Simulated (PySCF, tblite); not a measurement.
# C5H6BN: geometry, infrared bands and NMR shifts

What infrared bands and NMR shifts should C5H6BN (`CC#CB(C)C#N`) show?

Programs: tblite 0.8.0 and PySCF 2.14.0, with density-fitted response routines of our own. Each step states its level of theory. These are calculated values for one molecule in the gas phase, unless marked as measured. Atoms are numbered from 0 throughout.

**1. The molecule as given**

13 atoms, charge 0, multiplicity 1; geometry from: force field or distance geometry start.

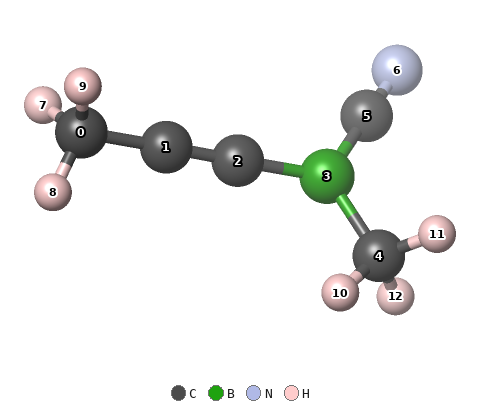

As it starts; carbon dark grey, boron green, nitrogen light blue, hydrogen pink, atoms numbered.

**2. Optimising the geometry with GFN2-xTB**

Job settings and geometry (Å):

```
{"job": {"kind": "relax", "xc": "GFN2-xTB", "basis": "xTB"}, "charge": 0, "multiplicity": 1}
C     -2.870400    -0.674000     0.024600
C     -1.486400    -0.236400    -0.028200
C     -0.320900     0.109900    -0.051300
B      1.135900     0.571300    -0.108900
C      2.300700    -0.454300     0.274600
C      1.470700     2.004500    -0.506700
N      1.732300     3.094900    -0.812200
H     -3.438200    -0.171000    -0.786200
H     -2.926500    -1.775000    -0.102700
H     -3.325500    -0.393500     1.008400
H      1.875600    -1.445400     0.531900
H      2.873700    -0.062600     1.132300
H      2.974700    -0.567800    -0.593400
```

Started as:

```bash
$ OMP_NUM_THREADS=1 python probes_run.py task.json out
```

The driver reads the jobs from task.json and runs them one after another.

Log:

```text
step      E/eV     max force
  0    -484.39916    1.619
  1    -484.38244    4.892
  2    -484.47153    0.517
  3    -484.48526    0.393
  4    -484.49374    0.276
  5    -484.49502    0.365
  6    -484.49689    0.132
  7    -484.49805    0.102
  8    -484.49944    0.056
  9    -484.49979    0.044
 10    -484.50007    0.041
 11    -484.50023    0.037
 12    -484.50043    0.038
 13    -484.50058    0.036
 14    -484.50067    0.026
 15    -484.50073    0.018
 16    -484.50078    0.019
 17    -484.50085    0.024
 18    -484.50093    0.030
 19    -484.50102    0.028
 20    -484.50111    0.020
 21    -484.50120    0.027
 22    -484.50128    0.028
 23    -484.50136    0.023
 24    -484.50140    0.014
 25    -484.50142    0.014
 26    -484.50145    0.015
 27    -484.50151    0.030
 28    -484.50162    0.044
 29    -484.50176    0.045
 30    -484.50189    0.029
 31    -484.50199    0.023
 32    -484.50209    0.027
 33    -484.50219    0.035
 34    -484.50228    0.028
 35    -484.50233    0.014
 36    -484.50235    0.016
 37    -484.50238    0.017
 38    -484.50241    0.017
 39    -484.50244    0.013
 40    -484.50245    0.008
```

Hardware: 1 thread of Arm Neoverse N1, shared host.

Step by step: (not every step is listed) (the energy doesn't fall at every step)

| step | energy from step 0 (eV) | largest force (eV/Å) |
| --- | --- | --- |
| 0 | 0.0000 | 1.6188 |
| 1 | 0.0167 | 4.8921 |
| 2 | -0.0724 | 0.5174 |
| 3 | -0.0861 | 0.3929 |
| 4 | -0.0946 | 0.2756 |
| 5 | -0.0959 | 0.3647 |
| 6 | -0.0977 | 0.1323 |
| 7 | -0.0989 | 0.1022 |
| 8 | -0.1003 | 0.0560 |
| 10 | -0.1009 | 0.0410 |
| 12 | -0.1013 | 0.0382 |
| 14 | -0.1015 | 0.0264 |
| 16 | -0.1016 | 0.0190 |
| 18 | -0.1018 | 0.0297 |
| 20 | -0.1019 | 0.0204 |
| 22 | -0.1021 | 0.0276 |
| 24 | -0.1022 | 0.0137 |
| 26 | -0.1023 | 0.0151 |
| 28 | -0.1025 | 0.0442 |
| 30 | -0.1027 | 0.0286 |
| 32 | -0.1029 | 0.0274 |
| 34 | -0.1031 | 0.0284 |
| 35 | -0.1032 | 0.0139 |
| 36 | -0.1032 | 0.0165 |
| 37 | -0.1032 | 0.0174 |
| 38 | -0.1033 | 0.0173 |
| 39 | -0.1033 | 0.0128 |
| 40 | -0.1033 | 0.0083 |

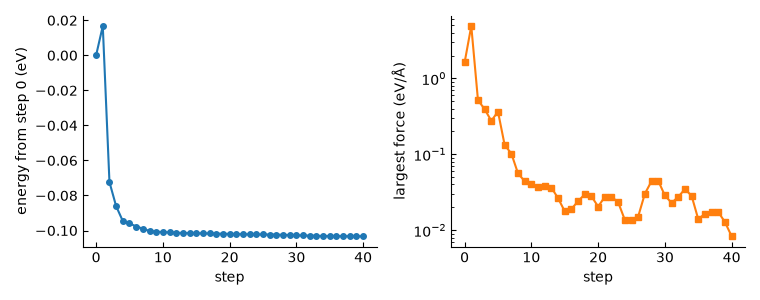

Energy and largest force along the relaxation.

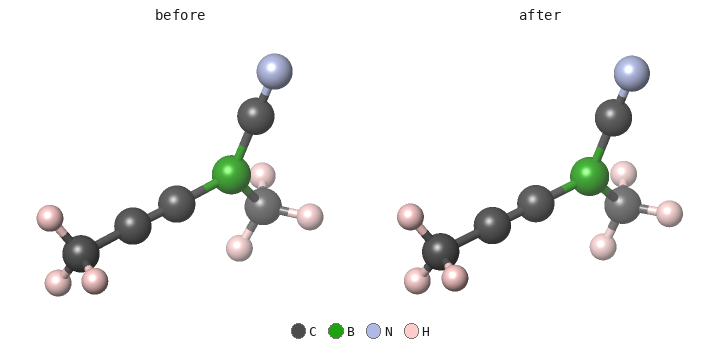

The geometry before (left) and after (right).

Close pairs (by a distance rule), those that changed most:

| bond | before (Å) | after (Å) | change (Å) |
| --- | --- | --- | --- |
| C2–B3 | 1.529 | 1.496 | -0.034 |
| C0–H9 | 1.120 | 1.090 | -0.029 |
| B3–C4 | 1.599 | 1.576 | -0.023 |
| C4–H10 | 1.109 | 1.087 | -0.022 |
| C0–H7 | 1.110 | 1.090 | -0.020 |
| C0–H8 | 1.110 | 1.090 | -0.020 |
| C4–H12 | 1.105 | 1.090 | -0.014 |
| C5–N6 | 1.162 | 1.149 | -0.013 |

The next job starts from the end point, and lists it.

**3. Infrared spectrum with GFN2-xTB**

Job settings and geometry (Å):

```
{"job": {"kind": "ir", "xc": "GFN2-xTB", "basis": "xTB"}, "charge": 0, "multiplicity": 1}
C     -2.872253    -0.647340     0.013726
C     -1.488882    -0.245359    -0.025669
C     -0.327105     0.092145    -0.055539
B      1.107114     0.514528    -0.089873
C      2.302682    -0.447233     0.268981
C      1.423859     1.953047    -0.492799
N      1.674897     3.033149    -0.792888
H     -3.431031    -0.148314    -0.778067
H     -2.960340    -1.727231    -0.106768
H     -3.301652    -0.364006     0.975107
H      1.989842    -1.450561     0.545588
H      2.886512    -0.035288     1.092571
H      2.991969    -0.527050    -0.572099
```

Log:

```text
mode    cm-1     km/mol
  1      -7.3      0.44
  2      27.6      2.46
  3      69.5      2.66
  4     110.3      0.25
  5     152.0      4.78
  6     228.5     15.94
  7     270.2      1.77
  8     355.7      0.27
  9     372.9      2.55
 10     468.4      3.06
 11     476.9      5.99
 12     568.8      0.07
 13     797.5    100.52
 14     830.3      1.13
 15     977.5    124.26
 16     999.4     12.52
 17    1022.5     13.62
 18    1112.9     77.71
 19    1270.9     83.01
 20    1375.3     22.91
 21    1382.0      3.47
 22    1440.4      8.03
 23    1444.4      9.22
 24    1473.4      1.70
 25    1479.3      5.57
 26    2299.4    363.25
 27    2342.5     42.00
 28    2994.8     19.59
 29    2999.3     15.02
 30    3001.4     18.09
 31    3007.8     17.79
 32    3011.6     15.07
 33    3046.0     30.20
```

The strongest bands and the atoms that carry them (share of the mass-weighted mode):

| cm⁻¹ | km/mol | atoms |
| --- | --- | --- |
| 798 | 100.5 | H11 28 %, H12 28 %, B3 20 %, C4 16 % |
| 978 | 124.3 | B3 24 %, C0 22 %, C2 11 %, H9 10 % |
| 1113 | 77.7 | B3 68 %, C4 14 % |
| 1271 | 83.0 | B3 45 %, C2 18 %, C1 18 % |
| 1375 | 22.9 | H11 32 %, H12 32 %, H10 19 %, C4 16 % |
| 2299 | 363.2 | C1 52 %, C2 46 % |
| 2342 | 42.0 | C5 58 %, N6 41 % |
| 3046 | 30.2 | H10 93 % |

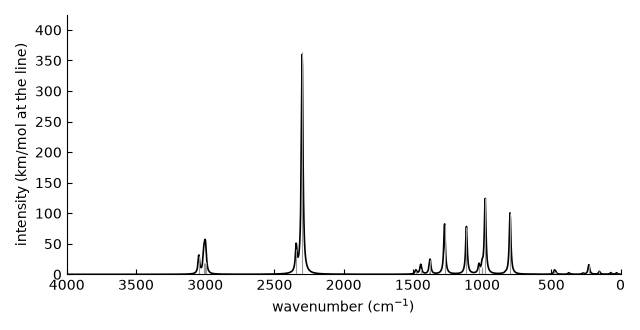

The infrared spectrum from these modes, unscaled. Lines are broadened to a width of 14 cm⁻¹ (Lorentzian).

**4. Shielding tensors: PBE0/pcSseg-1**

The job, as its differences from that of step 3:

```diff
@@ -1,2 +1,2 @@
-{"job": {"kind": "ir", "xc": "GFN2-xTB", "basis": "xTB"}, "charge": 0, "multiplicity": 1}
+{"job": {"kind": "nmr", "xc": "PBE0", "basis": "pcSseg-1"}, "charge": 0, "multiplicity": 1}
 C     -2.872253    -0.647340     0.013726
```

With the program's defaults for keys left out, this is: GIAO PBE0/pcSseg-1 NMR shielding, non-relativistic, gas phase.

Log:

```text
coarse grid: 11304 points
cycle   1  E = -273.2262975031  dE =  7.842e-01  |g| = 4.790e-01  |ddm| = 3.509e+00
cycle   2  E = -273.1678601189  dE =  5.844e-02  |g| = 7.112e-01  |ddm| = 9.951e-01
cycle   3  E = -273.2779487370  dE = -1.101e-01  |g| = 1.982e-01  |ddm| = 5.430e-01
cycle   4  E = -273.2865451170  dE = -8.596e-03  |g| = 4.396e-02  |ddm| = 1.483e-01
cycle   5  E = -273.2867467012  dE = -2.016e-04  |g| = 3.144e-02  |ddm| = 4.529e-02
cycle   6  E = -273.2869865077  dE = -2.398e-04  |g| = 5.535e-03  |ddm| = 2.335e-02
cycle   7  E = -273.2869948085  dE = -8.301e-06  |g| = 8.322e-04  |ddm| = 5.267e-03
final grid: 110472 points
cycle   8  E = -273.3259234828  dE = -2.749e-05  |g| = 6.619e-03  |ddm| = 3.219e-02
cycle   9  E = -273.3259200505  dE =  3.432e-06  |g| = 7.752e-03  |ddm| = 1.093e-02
cycle  10  E = -273.3259325749  dE = -1.252e-05  |g| = 2.771e-03  |ddm| = 5.911e-03
cycle  11  E = -273.3259344087  dE = -1.834e-06  |g| = 2.832e-04  |ddm| = 1.915e-03
cycle  12  E = -273.3259344269  dE = -1.821e-08  |g| = 8.372e-05  |ddm| = 2.969e-04
cycle  13  E = -273.3259344280  dE = -1.047e-09  |g| = 5.501e-05  |ddm| = 9.226e-05
cycle  14  E = -273.3259344287  dE = -6.818e-10  |g| = 1.186e-05  |ddm| = 3.966e-05
converged SCF energy = -273.3259344287

GIAO shielding tensors (ppm)
atom      isotropic    diamagn.    paramagn.     s11        s22        s33       span
  0 C      178.905     252.414     -73.509    171.315    173.382    192.019     20.704
  1 C       40.022     274.234    -234.212    -28.086      3.148    145.004    173.089
  2 C       86.955     257.225    -170.270     -7.743      1.686    266.923    274.666
  3 B       50.450     193.133    -142.684    -30.247     53.368    128.229    158.476
  4 C      169.324     252.489     -83.164    135.638    185.323    187.013     51.375
  5 C       55.976     261.074    -205.098    -64.486    -60.402    292.816    357.302
  6 N     -106.857     338.075    -444.932   -283.981   -228.111    191.522    475.503
  7 H       29.220      27.812       1.408     24.452     27.531     35.677     11.225
  8 H       29.260      28.539       0.722     24.420     27.644     35.716     11.296
  9 H       29.239      28.084       1.155     24.890     27.351     35.477     10.587
 10 H       30.270      31.585      -1.315     26.533     29.861     34.416      7.882
 11 H       30.745      28.272       2.472     27.152     28.852     36.230      9.078
 12 H       30.745      28.243       2.502     27.146     28.846     36.243      9.097
```

It took 34 s on 1 thread of Arm Neoverse N1, shared host; peak memory 0.7 GiB.

Shifts follow as δ = σ(reference) − σ, with reference shieldings (ppm) from runs at the same level and on the same kind of geometry: 1H TMS 31.72, 13C TMS 186.9, 15N NH3 267.7, 11B BF3·OEt2 100.1. The references are single molecules in the gas phase, so shifts against H2O, NH3 or PH3 are not on the usual liquid scales. Atoms listed in one row are averaged.

| atoms | environment | σ (ppm) | δ (ppm) | δ scaled to CDCl3 |
| --- | --- | --- | --- | --- |
| C1 | alkyne carbon | 40.0 | 146.9 | 141.5 |
| C5 | nitrile carbon | 56.0 | 130.9 | 125.9 |
| C2 | alkyne carbon | 87.0 | 100.0 | 95.7 |
| C4 | methyl carbon bonded to B | 169.3 | 17.6 | 15.3 |
| C0 | propargylic methyl carbon | 178.9 | 8.0 | 5.9 |
| H7, H8, H9 | hydrogen on a propargylic methyl carbon | 29.24 | 2.48 | 2.44 |
| H10, H11, H12 | hydrogen on a methyl carbon bonded to B | 30.59 | 1.13 | 1.17 |
| B3 | boron bonded to 3 C | 50.4 | 49.6 | – |
| N6 | nitrile nitrogen | -106.9 | 374.6 | – |

The scaled column applies a straight-line fit of computed shieldings to shifts measured in CDCl3 (root-mean-square error 0.16 ppm for H, 1.9 ppm for C).

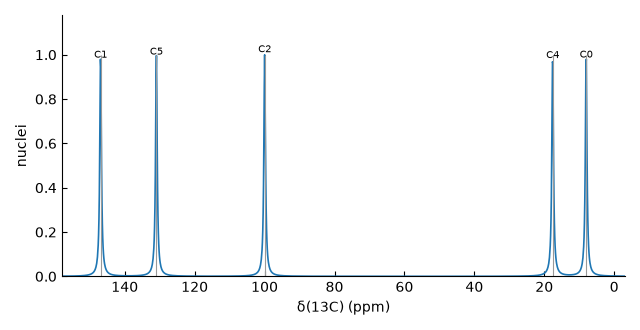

13C lines at the computed shifts, without couplings. Lines are broadened to a width of 0.56 ppm (Lorentzian).

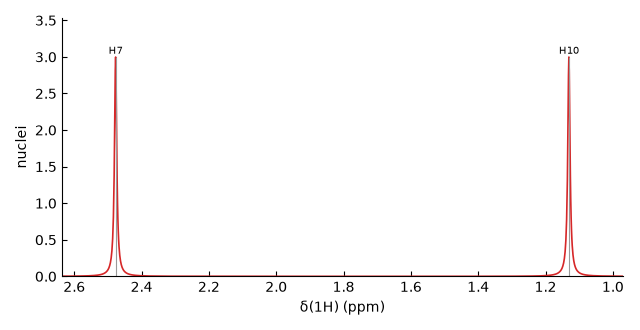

1H lines at the computed shifts, without couplings. Lines are broadened to a width of 0.01 ppm (Lorentzian).

The run also stored atomic charges by several schemes (e):

| atoms | Mulliken | IAO | Hirshfeld | ESP fit |
| --- | --- | --- | --- | --- |
| C0 | -0.16 | -0.44 | -0.09 | -0.57 |
| C1 | -0.20 | 0.05 | 0.01 | 0.38 |
| C2 | -0.25 | -0.17 | -0.13 | -0.70 |
| B3 | 0.51 | 0.23 | 0.21 | 0.76 |
| C4 | -0.51 | -0.57 | -0.18 | -0.68 |
| C5 | -0.08 | 0.04 | 0.01 | 0.10 |
| N6 | -0.23 | -0.20 | -0.20 | -0.37 |

ESP fit charges:

C0 -0.57; C1 0.38; C2 -0.70; B3 0.76; C4 -0.68; C5 0.10; N6 -0.37; H7 0.20; H8 0.19; H9 0.20; H10 0.17; H11 0.16; H12 0.16

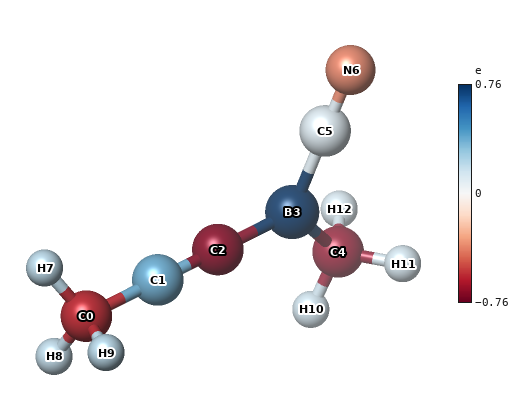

ESP fit charges, as colours on the atoms.

Mayer bond orders: C0–C1 1.19, C1–C2 2.53, C2–B3 1.10, B3–C4 1.04, B3–C5 0.92, C5–N6 2.90.

Orbitals, density, ELF and potential are computed afterwards from the orbital file.

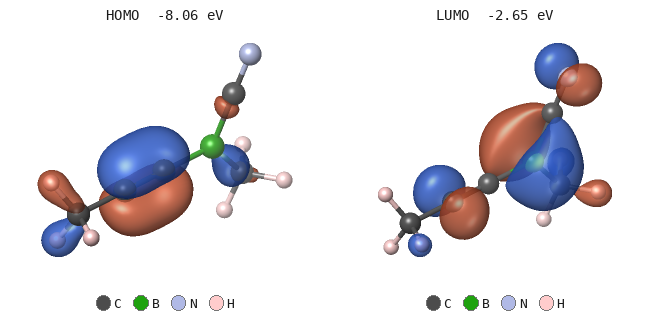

Frontier orbitals at PBE0/pcSseg-1; each surface holds 70 % of the orbital's density, blue and red mark the sign.

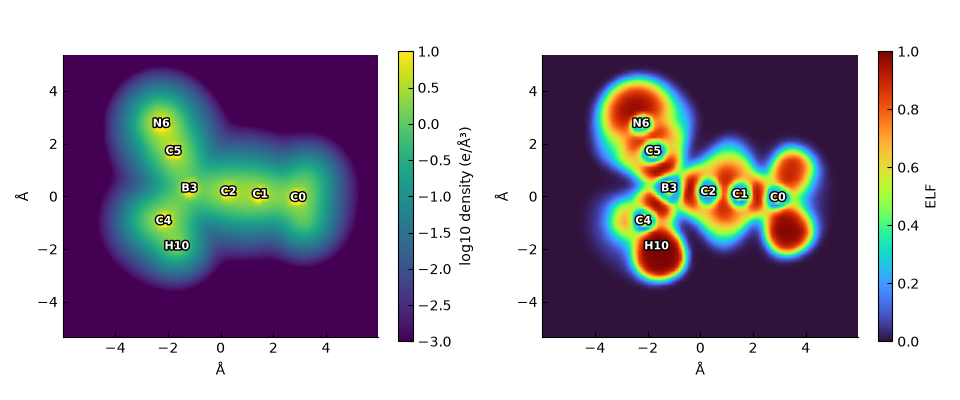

Density (left) and ELF (right) in a plane through or near 8 of the atoms.

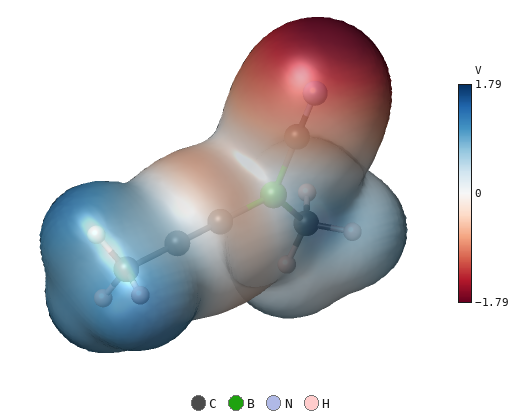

The potential that a unit positive charge feels on the 0.002 e/bohr³ surface, from -1.79 V near N6 to 1.29 V near B3.

**5. Results**

| quantity | value |
| --- | --- |
| strongest single infrared mode (GFN2-xTB) | 2299 cm⁻¹, 363 km/mol |
| zero-point energy (GFN2-xTB) | 59.2 kcal/mol |
| 13C shifts against TMS (PBE0/pcSseg-1) | 146.9, 130.9, 100.0, 17.6, 8.0 ppm |
| 1H shifts against TMS (PBE0/pcSseg-1) | 2.48, 1.13 ppm |
| 11B shifts against BF3·OEt2 (PBE0/pcSseg-1) | 49.6 ppm |
| 15N shifts against NH3 (PBE0/pcSseg-1) | 374.6 ppm |
| surface potential, least and greatest | -1.79 V and 1.29 V |

**Reading.** Relaxing lowered the energy by 0.103 eV in 40 steps; the bonded pair that moved most is C2–B3, from 1.529 to 1.496 Å. The lowest mode is slightly imaginary (7i cm⁻¹), a soft motion within the noise of the Hessian, so the minimum is not strictly shown. The strongest single mode, at 2299 cm⁻¹, moves mainly C1 and C2. Unscaled tight-binding wavenumbers are off by several per cent, some by more. Its intensities can rank the bands wrongly. At PBE0/pcSseg-1: The widest tensor belongs to N6: span 476 ppm, with a paramagnetic part of -445 ppm. At PBE0/pcSseg-1, counted by nearest atom on the grid, the HOMO lies on C1, C2 about 39 % each, the LUMO on B3 42 %; C1 18 %.
